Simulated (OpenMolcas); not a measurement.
# Multiconfigurational calculation for Ti²⁺ complex

- system: Ti²⁺ with 8 ligands (F; cube, 2.366 Å), embedded in CaF2 by model potentials and point charges, whose field is part of the energies.
- method: state-averaged SS-CASPT2, IPEA shift 0.25, imaginary shift 0.1 hartree, active space 2 electrons in the shell 3d, basis ANO-RCC-VTZP on the metal and ANO-RCC-VDZP on the ligands, DKH2 scalar Hamiltonian, spin-orbit coupling by RASSI with atomic mean-field integrals (OpenMolcas)

The input:
```
&GATEWAY
Basis set
Ti.ANO-RCC-VTZP.
Ti1 0.0 0.0 0.0 Angstrom
End of basis
Basis set
F.ANO-RCC-VDZP.
L1 1.366011 1.366011 1.366011 Angstrom
L2 1.366011 1.366011 -1.366011 Angstrom
L3 1.366011 -1.366011 1.366011 Angstrom
L4 1.366011 -1.366011 -1.366011 Angstrom
End of basis
Basis set
Ca.EMB-AIMP.Pascual.0s.0s.ECP.CaF2.
PseudoCharge
* 21 symmetry-unique lattice sites within 7.6 angstrom
End of basis
Basis set
F.EMB-AIMP.Pascual.0s.0s.ECP.CaF2.
PseudoCharge
* 40 symmetry-unique lattice sites within 7.6 angstrom
End of basis
Symmetry
XYZ
AngMom=0.0 0.0 0.0
AMFI
RICD
XField
1348 Angstrom 0
* Evjen-weighted lattice charges
&SEWARD
&RASSCF
FileOrb=start.orb
Symmetry=1
Spin=3
nActEl=2 0 0
Inactive=23 26
Ras2=5 0
CIRoot=10 10 1
SDav=10
CIMx=300
Iter=150 100
PrWF=0.3
OrbListing=Nothing
MaxOrb=0
LevShft=1.0
>>> COPY $Project.JobIph JOB001
&RASSCF
FileOrb=start.orb
Symmetry=1
Spin=1
nActEl=2 0 0
Inactive=23 26
Ras2=5 0
CIRoot=15 15 1
SDav=15
CIMx=300
Iter=150 100
PrWF=0.3
OrbListing=Nothing
MaxOrb=0
LevShft=1.0
>>> COPY $Project.JobIph JOB002
&RASSI
NrOfJobIphs=2 10 15
1 2 3 4 5 6 7 8 9 10
1 2 3 4 5 6 7 8 9 10 11 12 13 14 15
IphNames
JOB001
JOB002
EJob
SpinOrbit
DIPRint=1.0
SOCoupling=1000.0
Subsets=2
Property=9
'ANGMOM' 1 'ANGMOM' 2 'ANGMOM' 3 'MLTPL  1' 1 'MLTPL  1' 2 'MLTPL  1' 3
'AMFI' 1 'AMFI' 2 'AMFI' 3
SOProperty=3
'ANGMOM' 1 'ANGMOM' 2 'ANGMOM' 3
>>> COPY JOB001 $Project.JobIph
&CASPT2
Multistate=10 1 2 3 4 5 6 7 8 9 10
NoMult
Frozen=7 10
IPEA=0.25
Imaginary=0.1
MaxIter=60
WThr=0.0 0.3 0.05
PrWF=0.5
NoMix
>>> COPY JOB002 $Project.JobIph
&CASPT2
Multistate=15 1 2 3 4 5 6 7 8 9 10 11 12 13 14 15
NoMult
Frozen=7 10
IPEA=0.25
Imaginary=0.1
MaxIter=60
WThr=0.0 0.3 0.05
PrWF=0.5
NoMix
```

The file start.orb holds starting orbitals from an earlier step. A driver script formed the levels outside the program, from RASSI's spin-orbit matrix and the CASPT2 energies (for multi-state variants, the effective Hamiltonian), averaged over the components of each term or state. The log and the time are those of the CASPT2 step.

Command:
```bash
OMP_NUM_THREADS=1 MOLCAS_MEM=2457 MOLCAS_PROJECT=a pymolcas a.inp > a.log  # once for each step of the input, in one work folder
```

The program's output (extracts):
```
--- CASPT2 ---
Orbital specifications:
      -----------------------

      Symmetry species                           1   2
                                                ag  au
      Frozen orbitals                            7  10
      Inactive orbitals                         16  16
      Active orbitals                            5   0
      Secondary orbitals                        58  59
      Deleted orbitals                           0   0
      Number of basis functions                 86  85
Type of calculation                        SS-CASPT2
      Fock operator                              state-specific
      IPEA shift                                 0.25
      Real shift                                 0.00
      Imaginary shift                            0.10
      The input orbitals will be transformed to quasi-canonical
Reference energy:       -1650.9985848440
      E2 (Non-variational):      -1.6257352554
      Shift correction:          -0.0010128720
      E2 (Variational):          -1.6267481274
      Total energy:           -1652.6253329713
      Residual norm:              0.0000009229
      Reference weight:           0.72720
      Contributions to the CASPT2 correlation energy
      Active & Virtual Only:         -0.0061503592
      One Inactive Excited:          -0.0162969255
      Two Inactive Excited:          -1.6032879707
Reference energy:       -1650.9715062628
      E2 (Non-variational):      -1.6251827619
      Shift correction:          -0.0010148703
      E2 (Variational):          -1.6261976322
      Total energy:           -1652.5977038951
      Residual norm:              0.0000002685
      Reference weight:           0.72724
      Contributions to the CASPT2 correlation energy
      Active & Virtual Only:         -0.0063213379
      One Inactive Excited:          -0.0178264856
      Two Inactive Excited:          -1.6010349384
::    CASPT2 Root  1     Total energy:  -1652.62533297
::    CASPT2 Root  2     Total energy:  -1652.59770390
::    CASPT2 Root  3     Total energy:  -1652.59752641
::    CASPT2 Root  4     Total energy:  -1652.59800664
::    CASPT2 Root  5     Total energy:  -1652.57699959
::    CASPT2 Root  6     Total energy:  -1652.57739456
::    CASPT2 Root  7     Total energy:  -1652.57698365
::    CASPT2 Root  8     Total energy:  -1652.53586228
::    CASPT2 Root  9     Total energy:  -1652.53523749
::    CASPT2 Root 10     Total energy:  -1652.53520361
--- CASPT2 ---
Orbital specifications:
      -----------------------

      Symmetry species                           1   2
                                                ag  au
      Frozen orbitals                            7  10
      Inactive orbitals                         16  16
      Active orbitals                            5   0
      Secondary orbitals                        58  59
      Deleted orbitals                           0   0
      Number of basis functions                 86  85
Type of calculation                        SS-CASPT2
      Fock operator                              state-specific
      IPEA shift                                 0.25
      Real shift                                 0.00
      Imaginary shift                            0.10
      The input orbitals will be transformed to quasi-canonical
Reference energy:       -1650.9418530629
      E2 (Non-variational):      -1.6361465424
      Shift correction:          -0.0010797101
      E2 (Variational):          -1.6372262525
      Total energy:           -1652.5790793154
      Residual norm:              0.0000005388
      Reference weight:           0.72416
      Contributions to the CASPT2 correlation energy
      Active & Virtual Only:         -0.0147891719
      One Inactive Excited:          -0.0177887404
      Two Inactive Excited:          -1.6035686301
Reference energy:       -1650.9418530629
      E2 (Non-variational):      -1.6361455018
      Shift correction:          -0.0010796916
      E2 (Variational):          -1.6372251934
      Total energy:           -1652.5790782563
      Residual norm:              0.0000005275
      Reference weight:           0.72416
      Contributions to the CASPT2 correlation energy
      Active & Virtual Only:         -0.0147891724
      One Inactive Excited:          -0.0177872912
      Two Inactive Excited:          -1.6035690382
::    CASPT2 Root  1     Total energy:  -1652.57907932
::    CASPT2 Root  2     Total energy:  -1652.57907826
::    CASPT2 Root  3     Total energy:  -1652.55101186
::    CASPT2 Root  4     Total energy:  -1652.55192644
::    CASPT2 Root  5     Total energy:  -1652.55192513
::    CASPT2 Root  6     Total energy:  -1652.54474464
::    CASPT2 Root  7     Total energy:  -1652.52894240
::    CASPT2 Root  8     Total energy:  -1652.52900857
::    CASPT2 Root  9     Total energy:  -1652.52792435
::    CASPT2 Root 10     Total energy:  -1652.50467151
::    CASPT2 Root 11     Total energy:  -1652.50479468
::    CASPT2 Root 12     Total energy:  -1652.50373726
::    CASPT2 Root 13     Total energy:  -1652.50372428
::    CASPT2 Root 14     Total energy:  -1652.50370094
::    CASPT2 Root 15     Total energy:  -1652.43361682
```

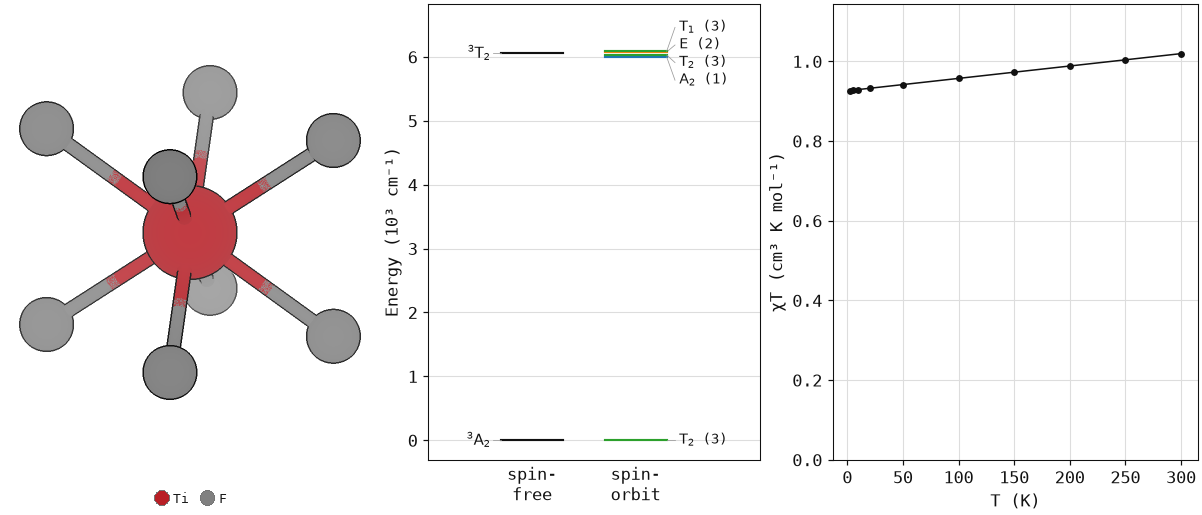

Figure 1. Ti²⁺ (3d²) as a dopant in CaF₂, a cluster with its 8 nearest F⁻ at 2.366 Å (cube) embedded in model potentials and point charges; the geometry was set, not optimised, and its levels and susceptibility. Labels give the representation in O, Td, D4 or D3 as the site allows (double group for half-integer spin) where it could be assigned and, in brackets, the degeneracy; spin-free states, where drawn, share the zero of the spin-orbit levels. Powder susceptibility by Van Vleck's formula. The ground level is T₂, 3-fold degenerate, 100 % from states of spin multiplicity 3. The next level lies at 6,000 cm⁻¹ (A₂). The lowest spin-free state is ³A₂, from the free-ion F term; of the same spin there follows at 6,050 cm⁻¹ (³T₂) above it. χT is 0.927 cm³ K mol⁻¹ at 2 K and 1.02 at 300 K, an effective moment of 2.86 μB.

Results in brief:

| quantity | value |
| --- | --- |
| outcome | converged; degenerate states are split by up to 238 cm⁻¹ |
| energy of the lowest spin-free term | −1652.62533 hartree |
| energy of the lowest spin-orbit level | −1652.62536 hartree |
| CASPT2 correlation energy | −1.6267 hartree |
| largest spread among components of a term | 238.0 cm⁻¹ |
| lowest reference weight | 0.717 |
| hardware | 1 thread of Arm Neoverse V1, 24 GiB of memory available, shared host |
| wall time | 2.7 min |
| peak memory | 0.2 GiB |

Remarks:

The components of ¹T1, which symmetry makes degenerate, are split by 238 cm⁻¹ in CASPT2, and those of 4 more by over 50 cm⁻¹. This is an artefact; the levels of such states rest on averages and are uncertain by about as much. To bear in mind: the geometry is set by hand, with no relaxation.
